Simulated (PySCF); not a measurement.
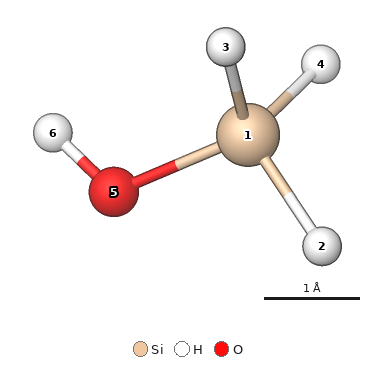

**Figure 1.** The structure as given in the input (ball-and-stick view, seen at a tilt; atoms are numbered from 1 in the order of the input). Bond lengths as drawn: H–O 0.96 Å, H–Si 1.48 to 1.49 Å and O–Si 1.65 Å.

# SiH₄O: frequency calculation

System: SiH₄O.
Method: RKS PBE0-D4/def2-TZVP, density fitting (PySCF 2.14.0).

The geometry comes from this level: PBE0-D4/def2-TZVP.

## The input
```python
import json, numpy as np
from pyscf import gto, scf, dft, mp, cc
EV, BOHR = 27.211386245988, 0.529177210903
mol = gto.M(atom="""
Si 0.103456 1.093682 1.000909
H 0.475622 -0.149630 1.713277
H 1.014174 1.304668 -0.158079
H -1.285235 0.979348 0.475927
O 0.237446 2.306432 2.108418
H 0.035984 3.197798 1.822461
""", basis="def2-tzvp", charge=0, spin=0, max_memory=8670, verbose=0)
def mean_field(mol, dm=None):
    mf = dft.RKS(mol, xc="pbe0").density_fit()
    mf.conv_tol = 1e-9; mf.grids.level = 4
    mf.kernel(dm0=dm)
    if not mf.converged: mf = mf.newton().run(mf.mo_coeff, mf.mo_occ)
    assert mf.converged
    return mf
def d4(mol):
    from pyscf.dispersion.dftd4 import DFTD4Dispersion
    real = gto.M(atom=[(mol.atom_pure_symbol(i), mol.atom_coord(i)) for i in range(6)], unit='B', charge=mol.charge, spin=None, basis='def2-svp', verbose=0)
    r = DFTD4Dispersion(real, xc="pbe0", atm=True).get_dispersion(grad=True); return r["energy"], r["gradient"]
def energy_and_gradient(mol, dm=None):
    mf = mean_field(mol, dm); e, g = d4(mol)
    return mf, (mf.e_tot + e) * EV, (mf.nuc_grad_method().kernel()[:6] + g) * EV / BOHR
out = {}
from pyscf.hessian import thermo
mf = mean_field(mol); n = mol.natm; h = mf.Hessian().kernel(); x0 = mol.atom_coords()
for i in range(n):
    for a in range(3):
        g = []
        for s in (1, -1):
            x = x0.copy(); x[i, a] += s * 0.005; g.append(d4(mol.set_geom_(x, unit='B', inplace=False))[1])
        h[i, :, a, :] += (g[0] - g[1]) / 0.01
for i in range(n): h[i, i] -= h[i].sum(0)  # translational sum rule: the analytic Hessian lacks the grid's response
w = thermo.harmonic_analysis(mol, h, imaginary_freq=False)['freq_wavenumber']; r = w[w > 0] * 1.239842e-4; T = [298.15, 498.15, 698.15, 898.15]
print("Vibrations: " + " ".join(f"{a:.2f}" for a in w) + f" cm⁻¹, zero-point energy {r.sum() / 2:.6f} eV")
A = [r.sum() / 2 + 8.617333e-5 * t * np.log(1 - np.exp(-r / 8.617333e-5 / t)).sum() for t in T]
out.update(energy=(mf.e_tot + d4(mol)[0]) * EV, converged=True, hessian=(h.transpose(0, 2, 1, 3).reshape(3 * n, -1) * EV / BOHR**2).round(5).tolist(), temperatures=T, free_energy=A)
out['s2'] = mf.spin_square()[0]; out['nelec'] = mol.nelec
print(f"Total energy {out['energy']:.6f} eV, <S^2> {out['s2']:.4f}")
json.dump(out, open("out.json", "w"), default=float)
```

Run on 4 threads of AMD EPYC, 31 GiB of memory available, shared host.

Launched with:
```bash
OMP_NUM_THREADS=4 python run.py
```

## The program's output
```
Vibrations: 197.08 679.94 719.10 847.88 908.11 946.37 966.79 993.01 2206.39 2211.15 2258.64 3930.57 cm⁻¹, zero-point energy 1.045498 eV
Total energy -9986.287638 eV, <S^2> 0.0000
```

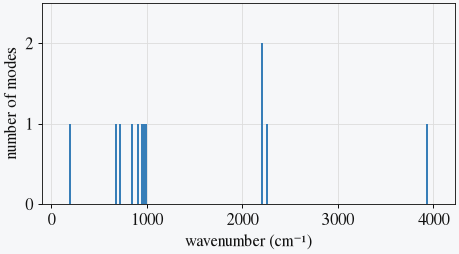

**Figure 2.** Harmonic vibrational wavenumbers from the force constants; neighbouring modes closer than 17 cm⁻¹ are counted in one stick. 12 modes from 197 to 3931 cm⁻¹, none imaginary.

## Results in brief

```csv
quantity,value
outcome,converged
total energy,−9986.2876 eV
wall time,13 s (CPU time 49 s)
peak memory,1.2 GiB
```
